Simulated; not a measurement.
# Simulated STM of V monolayer on Au(100), started ferromagnetic

Wanted: filled- and empty-state images of V monolayer on Au(100), started ferromagnetic.

Program: an electronic-structure code. Level of theory: plane-wave DFT, PBE, built-in PAW, in the first sound run; inputs show where later runs differ. Results are calculated unless marked as measured.

In doubt: warnings of the run leave room for a lower electronic state, so energies may not be the lowest and differences between runs may mislead.

## Step 1: The starting structure

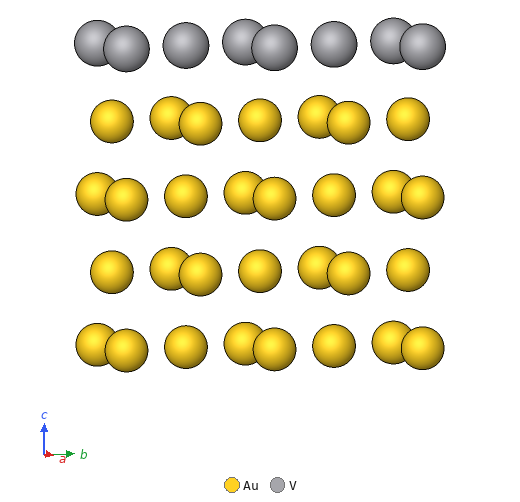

The starting structure, seen from the side, with the c axis up (gold yellow, vanadium grey). 1×2×1 cells are drawn. Some periodic images of atoms are drawn too.

The cell holds 10 atoms: 8 Au and 2 V. Its edges and angles: a = 4.080 Å, b = 4.080 Å, c = 25.160 Å, α = 90.0°, β = 90.0°, γ = 90.0°. Vacuum lies along c.

## Step 2: Relaxation

The structure is relaxed first, because levels and dipoles at a surface follow the positions of the outer atoms.

The input, input.yaml:

```yaml
crystal:
  lattice:
    - [4.08, 0.0, 0.0]
    - [0.0, 4.08, 0.0]
    - [0.0, 0.0, 25.16]
  atoms:
    - { symbol: Au, position: [0.0, 0.0, 0.3378378378] }
    - { symbol: Au, position: [0.5, 0.5, 0.3378378378] }
    - { symbol: Au, position: [0.0, 0.5, 0.4189189189] }
    - { symbol: Au, position: [0.5, 0.0, 0.4189189189] }
    - { symbol: Au, position: [0.0, 0.0, 0.5] }
    - { symbol: Au, position: [0.5, 0.5, 0.5] }
    - { symbol: Au, position: [0.0, 0.5, 0.5810810811] }
    - { symbol: Au, position: [0.5, 0.0, 0.5810810811] }
    - { symbol: V, position: [0.0, 0.0, 0.6621621622], spin: 3.0 }
    - { symbol: V, position: [0.5, 0.5, 0.6621621622], spin: 3.0 }
magnetization:
  spin_polarized: true
kpoints:
  mp_grid: { grid: [7, 7, 1] }
hamiltonian:
  xc: pbe
scf:
  occupations: { method: fermi_dirac, width: 0.1 }
  convergence: { dr2_threshold: 1.0e-08 }
efield:
  axis: 3
  dipole_correction: true
  ramp_position: 0.97
  ramp_width: 0.06
relax:
  f_tol: 0.015
  max_steps: 90
  constraints: [{ sites: [0, 1, 2, 3] }]
output:
  write_potential: true
  write_density: true
  volumetric_format: npy
```

Started as:

```
$ dft run input.yaml --threads 4 --pin off --max-ram 12288MiB --backend cpu --events-out ev --progress --plain --runs-dir out
```

Numbers of over 12 decimals in the logs are rounded to 6 here.

The log of the run:

```text
Engine: dft, x86_64-unknown-linux-gnu
Pseudopotentials: kind: paw
Pseudopotential: Au, paw, valence charge 19, recommended cutoff 420 eV (normal), Au.paw
Pseudopotential: V, paw, valence charge 13, recommended cutoff 420 eV (normal), V.paw
Functional definition: PBE
  parameter kappa = 0.804
  parameter beta = 0.066725
  exchange = pbe_x(kappa = kappa, mu = beta*pi^2/3)
  correlation = pbe_c(beta = beta)
Crystal: 10 atoms, lattice volume = 418.823 Å³
Basis set: ecut = 420 eV, 8173 PW (Γ), exchange–correlation on 60×60×360 points (8 copies of the dense FFT grid, shifted against one another)
Bands: 111, of which v1, the nominal top of the filled ones, is band 89 counted from 1 (88 counted from 0)
Symmetry: 16 space group operations
k-points: 10 of 49
Non-local potential: Au, projectors of the file, l = 0: 3, l = 1: 2, l = 2: 2, l = 3: 1
Non-local potential: V, projectors of the file, l = 0: 3, l = 1: 2, l = 2: 3, l = 3: 1
PAW form: soft (Blöchl's): semilocal exchange-correlation on the pseudo side does not see the compensation charge
PAW one-centre angular grid: Au, 590 points (default); XC on 64 Gauss nodes
PAW one-centre angular grid: V, 590 points (default); XC on 64 Gauss nodes
Initial density: superposition of atomic densities (neutral atoms: chi_scale 0, normalization atom)
Starting moments: Σ|m| = 6 μB on 2 of 10 sites
Initial wavefunctions: pseudopotential atomic-orbital guess
Functional: x = pbe(κ = 0.804, μ = 0.219515), c = pbe(β = 0.066725)
SCF iter   1: F=—  HF=-111017.475768 eV  |F-HF|=—  |Δ(HF+E_count)|=         —  Δρ=2.94e-2 (↑2.60e-2 ↓2.94e-2)  dr2=5.62e1  dr2_m=1.37e-1  M=5.633 μB ∫|m|=5.791 μB  β_m=1.00  ethr=3.10e-3  p=-0.000 e·Å  D=-1.25e-6 V/Å  ΔV_dip=0.00 eV  dr2_dipole=1.40e1  V_vac-E_F(+/−)=4.79/4.79 eV  ⟨swp⟩=6.4  Hψ=8678  notcnv=0  defer=48
Mixer restart at iter 1: flushing history
efield: sawtooth ramp at fractional position 0.9700 (set: `efield.ramp_position`, or a place that a band, a saddle search or an elastic batch's reference lends), width 0.0600; the density the first Hamiltonian is built on has a dipole p = -0.000 e·Å; the dipole correction subtracts the counter field D = -1.25e-6 V/Å, which shifts the + side's vacuum level by +0.00 eV against the − side's; the planar-averaged density in the ramp window peaks in size at 1.4e-5 e/Å³
preconditioner: auto → LDOS  [metal: Δε(μ)=0.017 eV  Ē_g=7.031 eV  σ=0.100 eV  W_gap=0.04  n_scr=106 (ndim 8)  ℏωp=18.0 eV  f_vac=0.537  D(μ)=9.44/eV (n_scr^D=60)]
spin=Collinear: LDOS preconditioning applied to the charge; magnetization (m = ρ↑ − ρ↓) channel mixes plain (no charge-response kernel on spin).
SCF iter   2: F=—  HF=-111015.268901 eV  |F-HF|=—  |Δ(HF+E_count)|=    2.21e0  Δρ=1.55e-2 (↑1.44e-2 ↓1.55e-2)  dr2=2.18e1  dr2_m=1.39e-2  M=5.681 μB ∫|m|=5.845 μB  β_m=0.45  ethr=3.10e-3  p=0.016 e·Å  D=6.88e-3 V/Å  ΔV_dip=-0.17 eV  dr2_dipole=5.79e0  V_vac-E_F(+/−)=4.71/4.88 eV  ⟨swp⟩=2.0  Hψ=3732  notcnv=0  defer=153
density mixer auto → msr1: a metal under ldos (density of states about μ 1.27 of a free-electron gas's, 106 screened modes)
SCF iter   3: F=—  HF=-111014.833971 eV  |F-HF|=—  |Δ(HF+E_count)|=   4.35e-1  Δρ=3.90e-3 (↑3.90e-3 ↓3.76e-3)  dr2=4.53e-1  dr2_m=1.53e-2  M=5.708 μB ∫|m|=5.868 μB  β_m=0.52  ethr=3.10e-3  p=0.033 e·Å  D=1.43e-2 V/Å  ΔV_dip=-0.36 eV  dr2_dipole=6.82e-2  V_vac-E_F(+/−)=4.59/4.95 eV  ⟨swp⟩=2.2  Hψ=3419  notcnv=0  defer=153
SCF iter   4: F=—  HF=-111015.001597 eV  |F-HF|=—  |Δ(HF+E_count)|=   1.68e-1  Δρ=1.73e-3 (↑1.73e-3 ↓1.44e-3)  dr2=3.22e-2  dr2_m=5.74e-3  M=5.688 μB ∫|m|=5.830 μB  β_m=0.66  ethr=2.54e-4  p=0.047 e·Å  D=2.04e-2 V/Å  ΔV_dip=-0.51 eV  dr2_dipole=1.65e-2  V_vac-E_F(+/−)=4.49/5.00 eV  ⟨swp⟩=2.6  Hψ=3311  notcnv=0  defer=124
SCF iter   5: F=—  HF=-111015.044472 eV  |F-HF|=—  |Δ(HF+E_count)|=         —  Δρ=2.09e-3 (↑2.09e-3 ↓1.66e-3)  dr2=1.62e-2  dr2_m=1.17e-2  M=5.523 μB ∫|m|=5.646 μB  β_m=0.66  ethr=1.81e-5  p=0.061 e·Å  D=2.62e-2 V/Å  ΔV_dip=-0.66 eV  dr2_dipole=3.86e-3  V_vac-E_F(+/−)=4.38/5.04 eV  ⟨swp⟩=2.5  Hψ=4190  notcnv=0  defer=124
SCF iter   6: F=—  HF=-111015.043031 eV  |F-HF|=—  |Δ(HF+E_count)|=   1.44e-3  Δρ=4.02e-4 (↑2.99e-4 ↓4.02e-4)  dr2=1.64e-3  dr2_m=2.01e-4  M=5.570 μB ∫|m|=5.685 μB  β_m=0.67  ethr=9.11e-6  p=0.067 e·Å  D=2.90e-2 V/Å  ΔV_dip=-0.73 eV  dr2_dipole=3.97e-5  V_vac-E_F(+/−)=4.32/5.05 eV  ⟨swp⟩=2.0  Hψ=3318  notcnv=0  defer=124
SCF iter   7: F=—  HF=-111015.043130 eV  |F-HF|=—  |Δ(HF+E_count)|=   9.91e-5  Δρ=3.61e-4 (↑3.61e-4 ↓2.83e-4)  dr2=3.29e-4  dr2_m=3.73e-4  M=5.546 μB ∫|m|=5.659 μB  β_m=0.72  ethr=9.24e-7  p=0.071 e·Å  D=3.05e-2 V/Å  ΔV_dip=-0.77 eV  dr2_dipole=7.31e-5  V_vac-E_F(+/−)=4.29/5.06 eV  ⟨swp⟩=2.2  Hψ=3830  notcnv=0  defer=124
SCF iter   8: F=—  HF=-111015.043246 eV  |F-HF|=—  |Δ(HF+E_count)|=   1.16e-4  Δρ=7.75e-5 (↑6.10e-5 ↓7.75e-5)  dr2=3.75e-5  dr2_m=9.93e-6  M=5.545 μB ∫|m|=5.656 μB  β_m=0.69  ethr=1.85e-7  p=0.072 e·Å  D=3.10e-2 V/Å  ΔV_dip=-0.78 eV  dr2_dipole=8.40e-7  V_vac-E_F(+/−)=4.27/5.05 eV  ⟨swp⟩=2.6  Hψ=3654  notcnv=0  defer=124
SCF iter   9: F=—  HF=-111015.043256 eV  |F-HF|=—  |Δ(HF+E_count)|=   1.03e-5  Δρ=4.58e-5 (↑4.58e-5 ↓3.80e-5)  dr2=8.60e-6  dr2_m=5.67e-6  M=5.539 μB ∫|m|=5.651 μB  β_m=0.73  ethr=2.11e-8  p=0.072 e·Å  D=3.13e-2 V/Å  ΔV_dip=-0.79 eV  dr2_dipole=1.19e-7  V_vac-E_F(+/−)=4.27/5.06 eV  ⟨swp⟩=3.5  Hψ=4800  notcnv=0  defer=124
SCF iter  10: F=—  HF=-111015.043259 eV  |F-HF|=—  |Δ(HF+E_count)|=   2.56e-6  Δρ=2.67e-5 (↑2.67e-5 ↓2.14e-5)  dr2=2.64e-6  dr2_m=1.96e-6  M=5.538 μB ∫|m|=5.650 μB  β_m=0.74  ethr=4.83e-9  p=0.072 e·Å  D=3.13e-2 V/Å  ΔV_dip=-0.79 eV  dr2_dipole=1.11e-7  V_vac-E_F(+/−)=4.27/5.06 eV  ⟨swp⟩=2.0  Hψ=3255  notcnv=0  defer=124
SCF iter  11: F=—  HF=-111015.043260 eV  |F-HF|=—  |Δ(HF+E_count)|=   6.51e-7  Δρ=6.09e-6 (↑6.09e-6 ↓4.60e-6)  dr2=2.97e-7  dr2_m=8.07e-8  M=5.537 μB ∫|m|=5.648 μB  β_m=0.78  ethr=1.48e-9  p=0.073 e·Å  D=3.14e-2 V/Å  ΔV_dip=-0.79 eV  dr2_dipole=1.33e-7  V_vac-E_F(+/−)=4.27/5.06 eV  ⟨swp⟩=2.4  Hψ=3837  notcnv=0  defer=124
SCF iter  12: F=—  HF=-111015.043260 eV  |F-HF|=—  |Δ(HF+E_count)|=   1.60e-7  Δρ=4.98e-6 (↑4.98e-6 ↓3.79e-6)  dr2=2.64e-7  dr2_m=6.29e-8  M=5.536 μB ∫|m|=5.648 μB  β_m=0.75  ethr=1.67e-10  p=0.073 e·Å  D=3.14e-2 V/Å  ΔV_dip=-0.79 eV  dr2_dipole=9.37e-8  V_vac-E_F(+/−)=4.27/5.06 eV  ⟨swp⟩=2.2  Hψ=3614  notcnv=0  defer=124
[...]
SCF iter   8: F=—  HF=-111015.337259 eV  |F-HF|=—  |Δ(HF+E_count)|=   2.57e-6  Δρ=2.72e-5 (↑2.72e-5 ↓1.41e-5)  dr2=4.24e-6  dr2_m=1.13e-6  M=5.563 μB ∫|m|=5.673 μB  β_m=0.83  ethr=1.36e-8  p=0.083 e·Å  D=3.58e-2 V/Å  ΔV_dip=-0.90 eV  dr2_dipole=3.35e-7  V_vac-E_F(+/−)=4.15/5.05 eV  ⟨swp⟩=2.0  Hψ=3325  notcnv=0  defer=107
SCF iter   9: F=—  HF=-111015.337260 eV  |F-HF|=—  |Δ(HF+E_count)|=   5.92e-7  Δρ=1.04e-5 (↑1.04e-5 ↓8.14e-6)  dr2=1.95e-6  dr2_m=2.50e-7  M=5.563 μB ∫|m|=5.674 μB  β_m=0.76  ethr=2.38e-9  p=0.083 e·Å  D=3.58e-2 V/Å  ΔV_dip=-0.90 eV  dr2_dipole=8.27e-7  V_vac-E_F(+/−)=4.15/5.05 eV  ⟨swp⟩=2.2  Hψ=3572  notcnv=0  defer=107
SCF iter  10: F=—  HF=-111015.337260 eV  |F-HF|=—  |Δ(HF+E_count)|=   2.30e-7  Δρ=4.28e-6 (↑3.35e-6 ↓4.28e-6)  dr2=4.02e-7  dr2_m=4.11e-8  M=5.564 μB ∫|m|=5.675 μB  β_m=0.73  ethr=1.09e-9  p=0.083 e·Å  D=3.58e-2 V/Å  ΔV_dip=-0.90 eV  dr2_dipole=1.46e-7  V_vac-E_F(+/−)=4.15/5.05 eV  ⟨swp⟩=2.0  Hψ=3199  notcnv=0  defer=106
SCF iter  11: F=—  HF=-111015.337260 eV  |F-HF|=—  |Δ(HF+E_count)|=   1.50e-7  Δρ=2.09e-6 (↑1.76e-6 ↓2.09e-6)  dr2=8.45e-8  dr2_m=8.78e-9  M=5.565 μB ∫|m|=5.676 μB  β_m=0.67  ethr=2.26e-10  p=0.083 e·Å  D=3.58e-2 V/Å  ΔV_dip=-0.90 eV  dr2_dipole=3.26e-8  V_vac-E_F(+/−)=4.15/5.05 eV  ⟨swp⟩=2.1  Hψ=3305  notcnv=0  defer=106
SCF iter  12: F=—  HF=-111015.337260 eV  |F-HF|=—  |Δ(HF+E_count)|=   1.32e-8  Δρ=8.04e-7 (↑7.83e-7 ↓8.04e-7)  dr2=1.36e-8  dr2_m=9.23e-10  M=5.565 μB ∫|m|=5.676 μB  β_m=0.65  ethr=4.75e-11  p=0.083 e·Å  D=3.59e-2 V/Å  ΔV_dip=-0.90 eV  dr2_dipole=1.95e-10  V_vac-E_F(+/−)=4.15/5.05 eV  ⟨swp⟩=2.0  Hψ=3182  notcnv=0  defer=106
SCF iter  13: F=—  HF=-111015.337260 eV  |F-HF|=—  |Δ(HF+E_count)|=   6.98e-9  Δρ=4.04e-7 (↑4.04e-7 ↓3.02e-7)  dr2=5.32e-9  dr2_m=2.66e-10  M=5.565 μB ∫|m|=5.676 μB  β_m=0.72  ethr=7.64e-12  p=0.083 e·Å  D=3.59e-2 V/Å  ΔV_dip=-0.90 eV  dr2_dipole=2.43e-9  V_vac-E_F(+/−)=4.15/5.05 eV  ⟨swp⟩=2.1  Hψ=3463  notcnv=0  defer=106
SCF iter  14: F=-111015.337260 eV  HF=-111015.337260 eV  |F-HF|=3.32e-9  |Δ(HF+E_count)|=   3.48e-9  Δρ=3.50e-7 (↑3.50e-7 ↓1.36e-7)  dr2=2.75e-9  dr2_m=9.81e-11  M=5.565 μB ∫|m|=5.676 μB  ethr=2.99e-12  p=0.083 e·Å  D=3.58e-2 V/Å  ΔV_dip=-0.90 eV  dr2_dipole=5.15e-10  V_vac-E_F(+/−)=4.15/5.05 eV  ⟨swp⟩=6.2  Hψ=12695  notcnv=0
SCF 3 converged in 14 iterations: F = -111015.337260 eV  dr2 = 2.75e-9
relax step   3: F+E_penalty+E_count = -111015.33726008 eV  Δ(F+E_penalty+E_count) = -2.713e-2 eV  max|allowed force component| = 1.434e-2 eV/Å  Δτ_max = 0.1145 Å  (14 SCF iters, accepted)
NSCF: frozen V_eff on 10 k-points
the band table was solved once a step of the walk had ended and its energy, with any forces and stress, was formed, with the checks that follow a solve (11139 applications of the Hamiltonian). They found nothing against the state; the energy, forces and stress were not computed again (output.eigenvalues in the input reference)
WARN: The output density's exchange-correlation potential varies sharply where the density is thin. Do not read a vacuum level from v_tot or v_xc, or from such a field of the output density. On a cell that repeats whose density bears no net charge and no dipole along the vacuum's axis use v_es (v_loc + v_h of the components); under efield.dipole_correction with no amplitude use v_es + v_field, which holds any externa [...]
WARN: an SCF from antiferromagnetic starting moments (0.00, 0.00, 0.00, 0.00, 0.00, 0.00, 0.00, 0.00, -3.00, 3.00 Bohr magnetons, atom by atom) was not made, by what the run has read of turns of its moments that order reads lower: the deck asks for what bars it, or types moments that do (magnetization.spin_polarized, in the input reference, names some of the keys), or the run goes by scf.lower_state_search: light, the default, which as a rule tries one only behind a close that has lost an order of both signs, or on which an open d or half-filled 4f shell of a PAW file has lost a moment that was set nearer to Hund's than to what is left; [rest of the remark cut]
SCF converged after 14 iterations
Magnetization: 5.5651 μB (91.7825 up, 86.2175 down)
Absolute magnetization: 5.6801 μB (∫|ρ↑−ρ↓|, with the PAW one-centre terms)
Spin contamination: 0.1892 ħ² per cell (⟨S²⟩ above its minimum at these occupations)
Per-site moments (μB) at R_I (Å): [(0.00353898, 1.190061), (0.00353898, 1.190061), (0.0027873, 1.190061), (0.0027873, 1.190061), (0.000230067, 1.190061), (0.000230067, 1.190061), (0.044768, 1.129370), (0.044768, 1.129370), (2.169437, 1.129370), (2.169437, 1.129370)]
Free energy (F): -111015.337260 eV
Harris-Foulkes:  -111015.337260 eV  (|F-HF|=3.32e-9)
Internal energy: -111015.092229 eV  (E = F + TS)
E sigma→0 (E₀):  -111015.214744 eV
Entropy (-TS):   -0.245031 eV (-24.503 meV/atom)
Fermi energy:    5.115291 eV
Dipole field:    D = 0.035868 V/Å  (p = 0.083019 e·Å, saw-weighted, corrected)
Work function:   Φ+ = 4.1505 eV   Φ− = 5.0529 eV
Levels:          The Fermi level and band energies are counted from a zero that moves with the ramp; work functions are not
--- Per-component energies (eV) ---
  E_band       = -4593.933371
  E_kinetic    = 5499.859585
  E_local      = -281832.854262  (includes V_loc(G=0)·N_el)
  E_nonlocal   = 509.017660
  E_hartree    = 138522.839371
  E_xc         = -2078.013023
  E_vxc        = -2522.947809  (∫ρ·V_xc dr)
  E_paw        = -79882.930066  (= ΣΔE_a)
  E_vpaw       = -3293.892838  (= ΣTr[D̂ρ^β])
  E_aug_tail   = 0.012047  (compensation charges beyond the density's cutoff)
  E_efield     = 0.001489  (sawtooth field / dipole correction)
  E_vefield    = 1.197524  (∫n·V_field dr)
  E_ewald      = 108246.974970
  E_smearing   = -0.245031  (= −TS)
  E_closure    = 0.000000  (closes the sum)
  Σ components = -111015.337260   (vs F -111015.337260, Δ=0.00e0)
--- Forces (eV/Å), atoms counted from 1 ---
  atom   1  Au     0.00000000     0.00000000    -0.30249891
  atom   2  Au     0.00000000     0.00000000    -0.30249891
  atom   3  Au     0.00000000     0.00000000     0.30586296
  atom   4  Au     0.00000000     0.00000000     0.30586296
  atom   5  Au     0.00000000     0.00000000     0.00430106
  atom   6  Au     0.00000000     0.00000000     0.00430106
  atom   7  Au    -0.00000000     0.00000000     0.00666106
  atom   8  Au    -0.00000000    -0.00000000     0.00666106
  atom   9  V      0.00000000     0.00000000    -0.01434237
  atom  10  V      0.00000000     0.00000000    -0.01434237
  max |Σ_I F_I| component: 3.24e-5 eV/Å
--- Band table (eV; the first three rows and the last of 20) ---
  k-point 0 ↑: bands = [... 85 lower, 4.0022, 4.1075, 4.2963, 4.2963, 4.7301, 5.2613, 5.4961, 5.4961, ... 18 higher]
  k-point 1 ↑: bands = [... 85 lower, 3.6876, 4.0853, 4.1380, 4.4742, 4.6461, 5.1883, 5.4581, 5.7510, ... 18 higher]
  k-point 2 ↑: bands = [... 85 lower, 3.6404, 3.7336, 4.2431, 4.4185, 4.6160, 4.8753, 4.9979, 5.2843, ... 18 higher]
  k-point 9 ↓: bands = [... 85 lower, 4.9050, 4.9728, 5.1745, 5.5104, 5.6873, 5.6920, 5.7426, 5.9498, ... 18 higher]
--- Relaxed structure (3 steps of the walk, 3 accepted, 0 SCFs on fresh bases) ---
  F+E_penalty+E_count = -111015.33726008 eV   max|allowed force component| = 1.434e-2 eV/Å
  atoms:
    - { symbol: Au, position: [0.0, 0.0, 0.3378378378] }
    - { symbol: Au, position: [0.5, 0.5, 0.3378378378] }
    - { symbol: Au, position: [0.0, 0.5, 0.4189189189] }
    - { symbol: Au, position: [0.5, 0.0, 0.4189189189] }
    - { symbol: Au, position: [0, 0, 0.504312] }
    - { symbol: Au, position: [0.5, 0.5, 0.504312] }
    - { symbol: Au, position: [0, 0.5, 0.591699] }
    - { symbol: Au, position: [0.5, 0, 0.591699] }
    - { symbol: V, position: [0, 0, 0.664275] }
    - { symbol: V, position: [0.5, 0.5, 0.664275] }
```

It took 65 s on 4 threads of Intel Xeon 6975P-C (Granite Rapids), shared host; peak memory 1.6 GiB; 4.1 min of CPU time.

Relaxation path:

```tsv
step	energy less that of the first step (eV)	largest force component (eV/Å)
1	0.0000	1.2583
2	-0.2669	0.2732
3	-0.2940	0.0143
```

The run keeps the 16 symmetry operations that it works with, so distortions that break them were not tested.

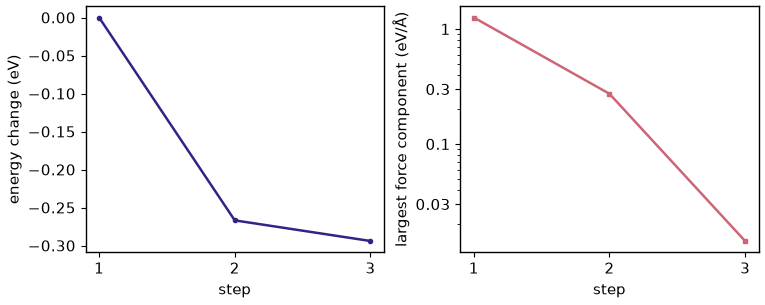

Energy and largest force along the relaxation.

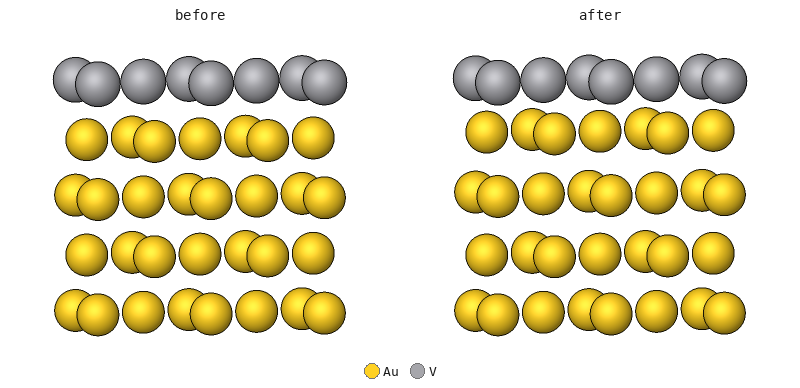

The structure before and after the relaxation, drawn at the same scale.

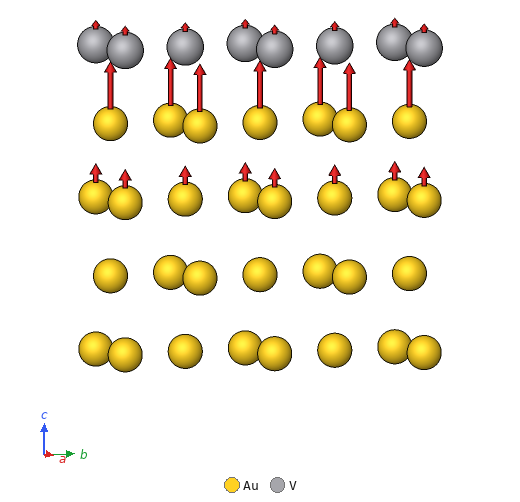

Displacements in the relaxation, exaggerated; the longest in the cell stands for 0.27 Å. 1×2×1 cells are drawn. Some periodic images of atoms are drawn too.

The atoms that moved most (Å):

```tsv
atom	dx	dy	dz	length
Au7	0.000	0.000	0.267	0.267
Au8	0.000	0.000	0.267	0.267
Au5	0.000	0.000	0.108	0.108
Au6	0.000	0.000	0.108	0.108
V10	0.000	0.000	0.053	0.053
V9	0.000	0.000	0.053	0.053
```

This step gave:

* energy at zero smearing: -111015.2147 eV
* total moment: 5.565 μB
* work function, upper face: 4.150 eV
* work function, lower face: 5.053 eV
* dipole along the normal: 0.08302 e·Å
* step between the vacuum levels: -0.9025 eV

Site moment by atom:

```tsv
atom	site moment (μB)
Au1	0.00
Au2	0.00
Au3	0.00
Au4	0.00
Au5	0.00
Au6	0.00
Au7	0.04
Au8	0.04
V9	2.17
V10	2.17
```

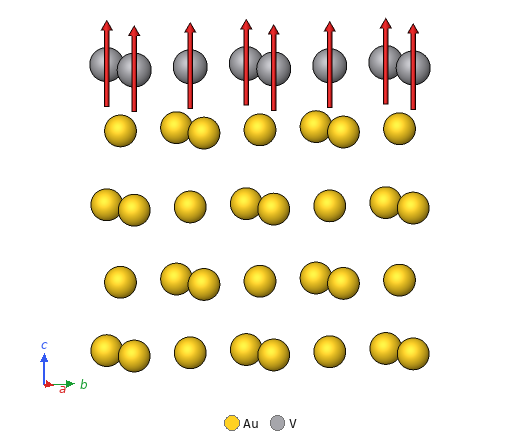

Site moment as arrows, the longest 2.17 μB. Up and down stand for the sign. Arrows give size and sign along the axis of quantisation, drawn up and down the page. 1×2×1 cells are drawn. Some periodic images of atoms are drawn too.

The relaxation took 3 steps and lowered the energy by 0.29 eV; the largest force on the free atoms ends at 0.014 eV/Å.

The work function of the upper face is 4.15 eV.

(Part 1 of 4 ends here.)

[Logs are printed without paths, hosts, clocks, repeated set-up lines and the standing remarks that a program may print on its own settings, such as how far it seeks lower states.]

[Hosts, paths, dates, database ids (printed as entryN), source tags and the programs' standing remarks are cut or masked in the printed files.]
